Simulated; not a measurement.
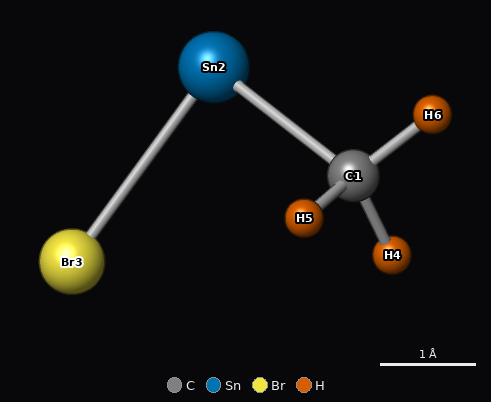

CH₃BrSn, before the relaxation. The picture is a ball-and-stick view, seen at a tilt.

The start comes from PBE-D4/def2-SVP.

The calculation used RKS PBE0-D4/def2-TZVP.

Input
```yaml
crystal:
  periodic: [false, false, false]
  atoms:
    - {symbol: C, position_ang: [-0.427485, 0.480978, -0.322763]}
    - {symbol: Sn, position_ang: [0.263235, -0.266606, 1.651070]}
    - {symbol: Br, position_ang: [1.803153, -2.065650, 0.639186]}
    - {symbol: H, position_ang: [-0.880802, -0.355512, -0.894556]}
    - {symbol: H, position_ang: [0.448400, 0.840058, -0.902923]}
    - {symbol: H, position_ang: [-1.164301, 1.302733, -0.216214]}
basis:
  gaussian: {orbitals: def2-TZVP}
hamiltonian: {xc: pbe0, dispersion: d4}
relax: {f_tol: 0.005, max_steps: 150}
```

### Predict the outcome.

Br3 moves most after the best rigid fit: 0.045 Å. Largest moves by element: Br 0.045 Å, Sn 0.031 Å, H 0.029 Å, C 0.014 Å. Near-neighbour distances that change, for instance: C1–Sn2 2.221 → 2.178 Å, Sn2–Br3 2.575 → 2.536 Å, C1–H4 1.110 → 1.093 Å. Over 5 accepted moves (6 points after the start) the energy falls by 3.07 kJ/mol. The largest force component goes from 0.57 to 0.0031 eV/Å. The line search rejected the trial step at point 5 of the run, counted from 0.

History of the run:

```tsv
step	E − E(0), kJ/mol	largest force component, eV/Å	note
0	0.00	0.5685	
1	-2.66	0.2554	
2	-3.06	0.0515	
3	-3.06	0.0224	
4	-3.07	0.0099	
5	-3.07	0.0072	rejected
6	-3.07	0.0031
```

Final geometry:

```xyz
6

C    -0.4195    0.4718   -0.3159
Sn    0.2552   -0.2617    1.6211
Br    1.7766   -2.0312    0.6270
H    -0.8702   -0.3510   -0.8776
H     0.4438    0.8255   -0.8866
H    -1.1436    1.2827   -0.2143
```

Time and hardware: a run of the PBE0-D4/def2-TZVP relaxation behind this (6 atoms in its input) needed 17 s of wall time on 2 threads (processor not recorded). The program was a development build.
